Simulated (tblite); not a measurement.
Run report: C6H12BrF, geometry relaxation

C6H12BrF, computed with GFN2-xTB geometry optimisation, gas phase (tblite 0.8.0).

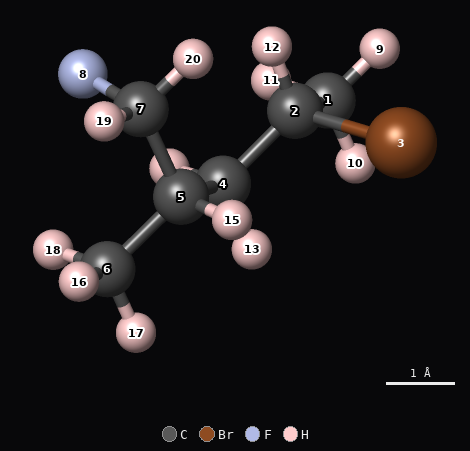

Figure 1. The starting structure (ball-and-stick view, seen at a tilt; atoms are numbered from 1 in the order of the input).

The input
```
{"job": {"xc": "GFN2-xTB", "basis": "xTB", "kind": "relax"}, "charge": 0, "multiplicity": 1}
C      2.777200     0.389400    -0.288400
C      1.354400     0.645300     0.225200
Br     1.458100     0.718800     2.194300
C      0.395000    -0.458100    -0.214900
C     -1.090800    -0.270100     0.180100
C     -1.917300    -1.432300    -0.395100
C     -1.658500     1.061100    -0.331500
F     -1.433800     1.172100    -1.660700
H      3.461300     1.177700     0.038500
H      3.164800    -0.565600     0.071000
H      2.773600     0.374300    -1.384200
H      1.019400     1.624900    -0.091300
H      0.728800    -1.426600     0.211900
H      0.467200    -0.561800    -1.301500
H     -1.200300    -0.287400     1.265200
H     -2.966700    -1.340800    -0.087800
H     -1.541400    -2.386700    -0.009400
H     -1.868000    -1.464800    -1.486500
H     -2.739200     1.122900    -0.151400
H     -1.188800     1.918200     0.169900
```

The first line tells a small driver script what to run in tblite; the rest is the geometry in Å.

Run on 1 CPU thread, shared host.

Command:
```bash
OMP_NUM_THREADS=1 python <driver script> task.json out
```

Output
```
step      E/eV     max force
  0    -756.36479    0.868
  1    -756.39138    0.205
  2    -756.39726    0.162
  3    -756.40196    0.128
  4    -756.40523    0.135
  5    -756.40852    0.118
  6    -756.41043    0.105
  7    -756.41166    0.078
  8    -756.41257    0.078
  9    -756.41352    0.079
 10    -756.41443    0.086
 11    -756.41523    0.077
 12    -756.41582    0.045
 13    -756.41628    0.049
 14    -756.41665    0.047
 15    -756.41699    0.043
 16    -756.41727    0.042
 17    -756.41752    0.051
 18    -756.41779    0.042
 19    -756.41809    0.043
 20    -756.41846    0.045
 21    -756.41886    0.059
 22    -756.41924    0.055
 23    -756.41958    0.053
 24    -756.41993    0.054
 25    -756.42031    0.069
 26    -756.42071    0.083
 27    -756.42109    0.062
 28    -756.42138    0.037
 29    -756.42138    0.037
 30    -756.42149    0.027
 31    -756.42165    0.024
 32    -756.42170    0.023
 33    -756.42181    0.018
 34    -756.42187    0.018
 35    -756.42195    0.021
 36    -756.42203    0.021
 37    -756.42212    0.019
 38    -756.42219    0.018
 39    -756.42226    0.018
 40    -756.42232    0.016
 41    -756.42236    0.014
 42    -756.42240    0.016
 43    -756.42243    0.015
 44    -756.42246    0.014
 45    -756.42249    0.014
 46    -756.42252    0.013
 47    -756.42256    0.014
 48    -756.42259    0.012
 49    -756.42263    0.017
 50    -756.42268    0.015
 51    -756.42273    0.016
 52    -756.42278    0.016
 53    -756.42282    0.015
 54    -756.42287    0.016
 55    -756.42292    0.016
 56    -756.42298    0.016
 57    -756.42303    0.016
 58    -756.42308    0.016
 59    -756.42311    0.014
 60    -756.42315    0.014
 61    -756.42318    0.012
 62    -756.42320    0.010
 63    -756.42322    0.008
 64    -756.42323    0.008
 65    -756.42324    0.006
 66    -756.42325    0.006
 67    -756.42325    0.005
 68    -756.42326    0.005
 69    -756.42326    0.005
 70    -756.42327    0.004
 71    -756.42327    0.005
 72    -756.42328    0.005
 73    -756.42328    0.005
 74    -756.42328    0.007
 75    -756.42329    0.007
 76    -756.42329    0.007
 77    -756.42330    0.008
 78    -756.42331    0.005
 79    -756.42331    0.004
 80    -756.42332    0.004
 81    -756.42332    0.005
 82    -756.42332    0.006
 83    -756.42333    0.006
 84    -756.42333    0.004
 85    -756.42334    0.005
 86    -756.42334    0.005
 87    -756.42334    0.005
 88    -756.42334    0.004
 89    -756.42335    0.004
```

Trajectory as extended XYZ (Å, eV, eV/Å), 12 frames, from step=0 to step=89
```
20
Properties=species:S:1:pos:R:3:forces:R:3 step=0 energy=-756.36479
C     2.7772    0.3894   -0.2884   -0.1560   0.1250  -0.1410
C     1.3544    0.6453    0.2252    0.4870  -0.5890  -0.1640
Br    1.4581    0.7188    2.1943   -0.1630   0.0410   0.0370
C     0.3950   -0.4581   -0.2149   -0.1180  -0.3670   0.3710
C    -1.0908   -0.2701    0.1801    0.0420  -0.1850  -0.3940
C    -1.9173   -1.4323   -0.3951   -0.0410  -0.1850   0.2030
C    -1.6585    1.0611   -0.3315    0.0740  -0.1690   0.8480
F    -1.4338    1.1721   -1.6607    0.0030   0.2120  -0.6220
H     3.4613    1.1777    0.0385   -0.1600  -0.1050  -0.0230
H     3.1648   -0.5656    0.0710   -0.1190   0.0830  -0.0200
H     2.7736    0.3743   -1.3842   -0.0130  -0.0020   0.2180
H     1.0194    1.6249   -0.0913   -0.0950   0.1870  -0.0300
H     0.7288   -1.4266    0.2119   -0.0820   0.4530  -0.1250
H     0.4672   -0.5618   -1.3015   -0.0680   0.1670   0.0220
H    -1.2003   -0.2874    1.2652    0.1100   0.0940   0.1050
H    -2.9667   -1.3408   -0.0878    0.2940   0.0080  -0.1330
H    -1.5414   -2.3867   -0.0094   -0.0690   0.2160  -0.1000
H    -1.8680   -1.4648   -1.4865   -0.0020   0.1240   0.2130
H    -2.7392    1.1229   -0.1514    0.0420  -0.0860  -0.1400
H    -1.1888    1.9182    0.1699    0.0340  -0.0230  -0.1230
20
Properties=species:S:1:pos:R:3:forces:R:3 step=8 energy=-756.41257
C     2.7667    0.3836   -0.2935    0.0010  -0.0010   0.0250
C     1.3583    0.6237    0.2224    0.0000   0.0040  -0.0610
Br    1.4190    0.7240    2.1977   -0.0410   0.0000   0.0140
C     0.3930   -0.4690   -0.2101   -0.0070  -0.0030  -0.0190
C    -1.0800   -0.2762    0.1794    0.0000  -0.0420   0.0000
C    -1.9076   -1.4358   -0.3812   -0.0040   0.0110  -0.0020
C    -1.6457    1.0528   -0.3234    0.0150  -0.0250   0.0100
F    -1.4424    1.2022   -1.6756    0.0380  -0.0310  -0.0030
H     3.4356    1.1750    0.0411    0.0020  -0.0230   0.0030
H     3.1525   -0.5697    0.0657   -0.0110   0.0130  -0.0190
H     2.7680    0.3731   -1.3839   -0.0370  -0.0050   0.0620
H     1.0142    1.6096   -0.0911   -0.0200   0.0080  -0.0150
H     0.7331   -1.4195    0.2107   -0.0050  -0.0070  -0.0780
H     0.4492   -0.5348   -1.3009    0.0160  -0.0190   0.0120
H    -1.1708   -0.2701    1.2715    0.0130   0.0370  -0.0200
H    -2.9513   -1.3355   -0.0900    0.0340  -0.0080   0.0330
H    -1.5372   -2.3901   -0.0114   -0.0020   0.0520  -0.0170
H    -1.8601   -1.4409   -1.4690    0.0250   0.0020   0.0350
H    -2.7274    1.0966   -0.1656   -0.0040   0.0110   0.0220
H    -1.1722    1.9116    0.1606   -0.0130   0.0250   0.0170
20
Properties=species:S:1:pos:R:3:forces:R:3 step=16 energy=-756.41727
C     2.7607    0.3822   -0.2859    0.0120  -0.0100   0.0060
C     1.3511    0.6214    0.2197    0.0090   0.0130  -0.0390
Br    1.3818    0.7272    2.1952   -0.0040  -0.0020   0.0120
C     0.3938   -0.4715   -0.2235    0.0040  -0.0040  -0.0020
C    -1.0722   -0.2753    0.1816   -0.0050  -0.0210   0.0020
C    -1.9023   -1.4324   -0.3725   -0.0110  -0.0060  -0.0010
C    -1.6383    1.0518   -0.3213   -0.0030   0.0030  -0.0110
F    -1.4274    1.1948   -1.6726    0.0110   0.0120  -0.0250
H     3.4343    1.1682    0.0505   -0.0080  -0.0070   0.0000
H     3.1423   -0.5743    0.0669   -0.0020  -0.0070   0.0040
H     2.7529    0.3736   -1.3753    0.0250   0.0070   0.0210
H     1.0051    1.6040   -0.1010   -0.0060   0.0250  -0.0090
H     0.7372   -1.4284    0.1775    0.0010  -0.0100  -0.0030
H     0.4476   -0.5309   -1.3146   -0.0140   0.0310   0.0040
H    -1.1538   -0.2562    1.2734    0.0150  -0.0280   0.0050
H    -2.9431   -1.3353   -0.0731    0.0040  -0.0120   0.0160
H    -1.5262   -2.3859   -0.0097   -0.0010   0.0150   0.0010
H    -1.8548   -1.4311   -1.4598   -0.0200  -0.0150   0.0120
H    -2.7200    1.0933   -0.1652   -0.0230   0.0040  -0.0030
H    -1.1738    1.9154    0.1632    0.0130   0.0100   0.0090
20
Properties=species:S:1:pos:R:3:forces:R:3 step=24 energy=-756.41993
C     2.7619    0.3795   -0.2758    0.0180  -0.0030  -0.0050
C     1.3464    0.6260    0.2103    0.0270  -0.0020  -0.0250
Br    1.3545    0.7320    2.1870    0.0110   0.0120   0.0050
C     0.3914   -0.4658   -0.2404    0.0110  -0.0020  -0.0210
C    -1.0706   -0.2772    0.1795   -0.0040  -0.0220   0.0010
C    -1.9062   -1.4357   -0.3618   -0.0040  -0.0250   0.0000
C    -1.6346    1.0520   -0.3210   -0.0080   0.0070  -0.0090
F    -1.4105    1.1977   -1.6704   -0.0010   0.0050  -0.0320
H     3.4369    1.1596    0.0712   -0.0120  -0.0090   0.0240
H     3.1307   -0.5821    0.0777    0.0000   0.0110   0.0090
H     2.7749    0.3765   -1.3650   -0.0050  -0.0030   0.0070
H     1.0049    1.6089   -0.1170    0.0160   0.0030   0.0070
H     0.7416   -1.4281    0.1417    0.0020   0.0050  -0.0040
H     0.4337   -0.5032   -1.3321    0.0070   0.0010  -0.0280
H    -1.1342   -0.2719    1.2721   -0.0280   0.0450   0.0120
H    -2.9412   -1.3467   -0.0401    0.0100   0.0040   0.0040
H    -1.5153   -2.3837   -0.0016   -0.0070  -0.0200  -0.0040
H    -1.8799   -1.4407   -1.4495   -0.0150   0.0050   0.0090
H    -2.7174    1.0989   -0.1770   -0.0330  -0.0180   0.0130
H    -1.1722    1.9150    0.1657    0.0160   0.0080   0.0380
20
Properties=species:S:1:pos:R:3:forces:R:3 step=32 energy=-756.42170
C     2.7659    0.3768   -0.2693    0.0060  -0.0020   0.0010
C     1.3466    0.6281    0.2018    0.0140   0.0000   0.0070
Br    1.3447    0.7386    2.1803    0.0010   0.0020  -0.0030
C     0.3904   -0.4610   -0.2546    0.0090   0.0000  -0.0020
C    -1.0701   -0.2789    0.1753    0.0000  -0.0120  -0.0010
C    -1.9086   -1.4414   -0.3537   -0.0060  -0.0080  -0.0040
C    -1.6356    1.0508   -0.3228   -0.0070   0.0000  -0.0030
F    -1.4057    1.2045   -1.6705   -0.0130   0.0090  -0.0170
H     3.4372    1.1536    0.0918    0.0020  -0.0080   0.0000
H     3.1270   -0.5866    0.0870    0.0000   0.0050   0.0040
H     2.7914    0.3765   -1.3581    0.0050   0.0010   0.0070
H     1.0127    1.6136   -0.1259    0.0070  -0.0070  -0.0050
H     0.7454   -1.4255    0.1171   -0.0020  -0.0010  -0.0040
H     0.4272   -0.4875   -1.3474    0.0050  -0.0040  -0.0040
H    -1.1311   -0.2649    1.2683    0.0030   0.0120   0.0060
H    -2.9387   -1.3537   -0.0167    0.0010   0.0040   0.0050
H    -1.5128   -2.3901    0.0001    0.0050   0.0030  -0.0010
H    -1.8999   -1.4464   -1.4414   -0.0050   0.0050  -0.0020
H    -2.7191    1.0958   -0.1815   -0.0180  -0.0100   0.0060
H    -1.1721    1.9083    0.1737   -0.0070   0.0120   0.0100
20
Properties=species:S:1:pos:R:3:forces:R:3 step=40 energy=-756.42232
C     2.7714    0.3745   -0.2662   -0.0010  -0.0090   0.0000
C     1.3507    0.6259    0.2014    0.0060   0.0110  -0.0020
Br    1.3458    0.7412    2.1798   -0.0050  -0.0020  -0.0120
C     0.3923   -0.4609   -0.2570    0.0100   0.0030  -0.0010
C    -1.0690   -0.2764    0.1717    0.0060  -0.0090   0.0020
C    -1.9085   -1.4401   -0.3536    0.0000  -0.0030  -0.0010
C    -1.6428    1.0511   -0.3239   -0.0010  -0.0010   0.0000
F    -1.4208    1.2118   -1.6720    0.0020  -0.0030  -0.0080
H     3.4433    1.1506    0.0959   -0.0120  -0.0100  -0.0020
H     3.1310   -0.5887    0.0912    0.0040  -0.0040   0.0040
H     2.7981    0.3740   -1.3550    0.0110   0.0000   0.0050
H     1.0184    1.6101   -0.1304   -0.0030   0.0150   0.0030
H     0.7445   -1.4264    0.1149   -0.0060  -0.0010   0.0040
H     0.4326   -0.4891   -1.3497   -0.0060   0.0080  -0.0040
H    -1.1281   -0.2576    1.2649    0.0020  -0.0080   0.0050
H    -2.9368   -1.3531   -0.0108    0.0030  -0.0010   0.0020
H    -1.5101   -2.3890   -0.0029    0.0050   0.0040  -0.0010
H    -1.9053   -1.4434   -1.4415   -0.0050   0.0020   0.0020
H    -2.7265    1.0853   -0.1780   -0.0090   0.0010   0.0040
H    -1.1854    1.9108    0.1748    0.0010   0.0090   0.0000
20
Properties=species:S:1:pos:R:3:forces:R:3 step=48 energy=-756.42259
C     2.7739    0.3707   -0.2645    0.0010   0.0010   0.0050
C     1.3522    0.6275    0.1982    0.0070   0.0080   0.0020
Br    1.3432    0.7422    2.1757    0.0000   0.0020   0.0070
C     0.3920   -0.4575   -0.2601    0.0110   0.0010  -0.0040
C    -1.0686   -0.2749    0.1709    0.0070  -0.0070  -0.0010
C    -1.9073   -1.4399   -0.3534   -0.0010   0.0020   0.0030
C    -1.6473    1.0511   -0.3234   -0.0010  -0.0040   0.0030
F    -1.4290    1.2111   -1.6724    0.0000  -0.0030  -0.0010
H     3.4447    1.1461    0.1004    0.0010  -0.0040   0.0000
H     3.1309   -0.5924    0.0965   -0.0070   0.0000   0.0000
H     2.8084    0.3693   -1.3531   -0.0050  -0.0030   0.0080
H     1.0235    1.6135   -0.1324   -0.0020   0.0030  -0.0090
H     0.7432   -1.4230    0.1129    0.0020  -0.0040  -0.0080
H     0.4319   -0.4850   -1.3527   -0.0080   0.0020  -0.0060
H    -1.1246   -0.2596    1.2646   -0.0050   0.0060  -0.0030
H    -2.9338   -1.3545   -0.0049    0.0010  -0.0110   0.0020
H    -1.5042   -2.3880   -0.0057   -0.0040   0.0070  -0.0080
H    -1.9108   -1.4409   -1.4414    0.0030   0.0000   0.0090
H    -2.7307    1.0808   -0.1747   -0.0090   0.0050   0.0010
H    -1.1929    1.9140    0.1729    0.0080  -0.0010   0.0010
20
Properties=species:S:1:pos:R:3:forces:R:3 step=56 energy=-756.42298
C     2.7769    0.3654   -0.2576   -0.0030  -0.0020  -0.0060
C     1.3535    0.6329    0.1939    0.0030  -0.0100  -0.0010
Br    1.3370    0.7483    2.1716   -0.0080   0.0130   0.0030
C     0.3917   -0.4504   -0.2674   -0.0020  -0.0010   0.0010
C    -1.0681   -0.2732    0.1709    0.0010  -0.0160  -0.0030
C    -1.9052   -1.4408   -0.3513    0.0020  -0.0010   0.0020
C    -1.6530    1.0505   -0.3224    0.0060  -0.0110   0.0050
F    -1.4421    1.2059   -1.6731   -0.0040   0.0080  -0.0010
H     3.4520    1.1365    0.1090   -0.0080  -0.0070   0.0000
H     3.1230   -0.5998    0.1091   -0.0030   0.0080   0.0010
H     2.8188    0.3590   -1.3456   -0.0010   0.0000  -0.0020
H     1.0314    1.6199   -0.1420    0.0020  -0.0120   0.0070
H     0.7468   -1.4179    0.0976   -0.0060   0.0060  -0.0030
H     0.4246   -0.4727   -1.3607    0.0040   0.0110   0.0050
H    -1.1209   -0.2577    1.2647    0.0020   0.0020  -0.0080
H    -2.9291   -1.3656    0.0082    0.0130   0.0000  -0.0070
H    -1.4930   -2.3888   -0.0138   -0.0010   0.0110  -0.0060
H    -1.9181   -1.4348   -1.4394   -0.0050  -0.0040   0.0150
H    -2.7359    1.0794   -0.1677    0.0030   0.0030   0.0020
H    -1.1956    1.9144    0.1695    0.0040   0.0040  -0.0050
20
Properties=species:S:1:pos:R:3:forces:R:3 step=64 energy=-756.42323
C     2.7775    0.3602   -0.2534    0.0000   0.0010   0.0040
C     1.3539    0.6341    0.1929    0.0000   0.0000  -0.0030
Br    1.3288    0.7597    2.1703   -0.0010  -0.0010  -0.0030
C     0.3914   -0.4464   -0.2722   -0.0030   0.0000   0.0010
C    -1.0671   -0.2729    0.1696   -0.0020  -0.0080  -0.0020
C    -1.9027   -1.4423   -0.3499   -0.0010  -0.0010  -0.0030
C    -1.6550    1.0501   -0.3219    0.0020  -0.0030   0.0030
F    -1.4532    1.2054   -1.6741   -0.0030  -0.0010  -0.0010
H     3.4537    1.1292    0.1147    0.0010   0.0010  -0.0030
H     3.1182   -0.6051    0.1174    0.0010   0.0010  -0.0010
H     2.8235    0.3511   -1.3415   -0.0030   0.0000   0.0070
H     1.0360    1.6208   -0.1466    0.0010   0.0010  -0.0020
H     0.7474   -1.4162    0.0850   -0.0030   0.0030  -0.0040
H     0.4223   -0.4587   -1.3657    0.0040  -0.0040   0.0040
H    -1.1172   -0.2565    1.2634    0.0010  -0.0030  -0.0030
H    -2.9240   -1.3732    0.0174    0.0050   0.0000  -0.0010
H    -1.4833   -2.3895   -0.0198   -0.0020   0.0080   0.0010
H    -1.9247   -1.4327   -1.4375   -0.0010  -0.0020   0.0020
H    -2.7368    1.0791   -0.1602    0.0010   0.0050   0.0030
H    -1.1938    1.9143    0.1657    0.0000   0.0040   0.0000
20
Properties=species:S:1:pos:R:3:forces:R:3 step=72 energy=-756.42328
C     2.7777    0.3595   -0.2517    0.0020   0.0000   0.0000
C     1.3538    0.6345    0.1926    0.0000  -0.0010  -0.0050
Br    1.3258    0.7619    2.1694   -0.0010  -0.0010   0.0020
C     0.3916   -0.4457   -0.2738   -0.0020  -0.0020   0.0010
C    -1.0669   -0.2729    0.1684   -0.0020  -0.0040   0.0000
C    -1.9025   -1.4424   -0.3504   -0.0010  -0.0010  -0.0010
C    -1.6552    1.0504   -0.3212    0.0010  -0.0010   0.0010
F    -1.4571    1.2049   -1.6740   -0.0030   0.0010  -0.0020
H     3.4545    1.1285    0.1155   -0.0010   0.0030  -0.0010
H     3.1181   -0.6055    0.1199   -0.0010   0.0000   0.0010
H     2.8233    0.3493   -1.3396    0.0030  -0.0010   0.0010
H     1.0372    1.6211   -0.1486    0.0000   0.0010   0.0000
H     0.7471   -1.4158    0.0825    0.0020   0.0000   0.0020
H     0.4235   -0.4578   -1.3672   -0.0010   0.0000   0.0020
H    -1.1162   -0.2583    1.2622    0.0010   0.0020  -0.0010
H    -2.9229   -1.3743    0.0192    0.0010   0.0010  -0.0020
H    -1.4813   -2.3888   -0.0202   -0.0020   0.0010  -0.0020
H    -1.9269   -1.4335   -1.4379    0.0010   0.0000   0.0020
H    -2.7365    1.0810   -0.1563   -0.0010   0.0000   0.0020
H    -1.1923    1.9147    0.1647    0.0040   0.0010   0.0000
20
Properties=species:S:1:pos:R:3:forces:R:3 step=80 energy=-756.42332
C     2.7782    0.3597   -0.2504    0.0010   0.0000   0.0000
C     1.3535    0.6349    0.1911    0.0000  -0.0010  -0.0030
Br    1.3219    0.7629    2.1680    0.0030   0.0030   0.0010
C     0.3919   -0.4460   -0.2751   -0.0010  -0.0010   0.0000
C    -1.0666   -0.2736    0.1672   -0.0010  -0.0010   0.0010
C    -1.9029   -1.4428   -0.3512    0.0010   0.0000   0.0000
C    -1.6549    1.0506   -0.3201    0.0000  -0.0010   0.0000
F    -1.4638    1.2053   -1.6739    0.0000  -0.0030  -0.0010
H     3.4539    1.1301    0.1157   -0.0010   0.0010   0.0010
H     3.1184   -0.6044    0.1239    0.0010   0.0010   0.0020
H     2.8262    0.3468   -1.3382    0.0000   0.0000  -0.0010
H     1.0375    1.6214   -0.1510   -0.0010   0.0000  -0.0010
H     0.7484   -1.4154    0.0824   -0.0020  -0.0010  -0.0020
H     0.4237   -0.4589   -1.3684    0.0000   0.0000   0.0000
H    -1.1150   -0.2591    1.2610   -0.0010  -0.0010   0.0010
H    -2.9231   -1.3744    0.0190    0.0020   0.0010  -0.0020
H    -1.4819   -2.3893   -0.0214   -0.0010   0.0010   0.0000
H    -1.9279   -1.4343   -1.4387    0.0000   0.0020   0.0010
H    -2.7352    1.0835   -0.1494   -0.0010  -0.0010   0.0020
H    -1.1873    1.9138    0.1634    0.0000   0.0010   0.0010
20
Properties=species:S:1:pos:R:3:forces:R:3 step=89 energy=-756.42335
C     2.7789    0.3597   -0.2494    0.0000   0.0000   0.0000
C     1.3535    0.6345    0.1897    0.0000   0.0000   0.0000
Br    1.3216    0.7664    2.1664   -0.0020   0.0010   0.0020
C     0.3919   -0.4467   -0.2759    0.0000   0.0000   0.0000
C    -1.0663   -0.2743    0.1673    0.0000   0.0000   0.0020
C    -1.9033   -1.4424   -0.3524    0.0010   0.0010   0.0000
C    -1.6548    1.0502   -0.3184    0.0000   0.0000  -0.0010
F    -1.4694    1.2025   -1.6733    0.0000   0.0000  -0.0020
H     3.4527    1.1320    0.1164    0.0010   0.0000  -0.0020
H     3.1197   -0.6028    0.1284    0.0010  -0.0010   0.0000
H     2.8288    0.3442   -1.3371    0.0000  -0.0010   0.0000
H     1.0373    1.6204   -0.1541    0.0000   0.0000  -0.0010
H     0.7483   -1.4165    0.0808    0.0010   0.0010   0.0000
H     0.4231   -0.4592   -1.3692    0.0000   0.0000   0.0000
H    -1.1146   -0.2609    1.2611    0.0010  -0.0010   0.0030
H    -2.9236   -1.3729    0.0171    0.0020  -0.0010  -0.0030
H    -1.4833   -2.3895   -0.0231   -0.0030   0.0010  -0.0010
H    -1.9272   -1.4325   -1.4399   -0.0010   0.0000   0.0010
H    -2.7343    1.0846   -0.1428    0.0000   0.0000   0.0010
H    -1.1840    1.9135    0.1618   -0.0010   0.0000   0.0010
```

Results in brief

```tsv
quantity	value
outcome	converged
total energy	−756.4233 eV
wall time	0.57 s
peak memory	0.8 GiB
```

Hardware: one thread of Intel Xeon Platinum 8581C. The machine was shared with other jobs.
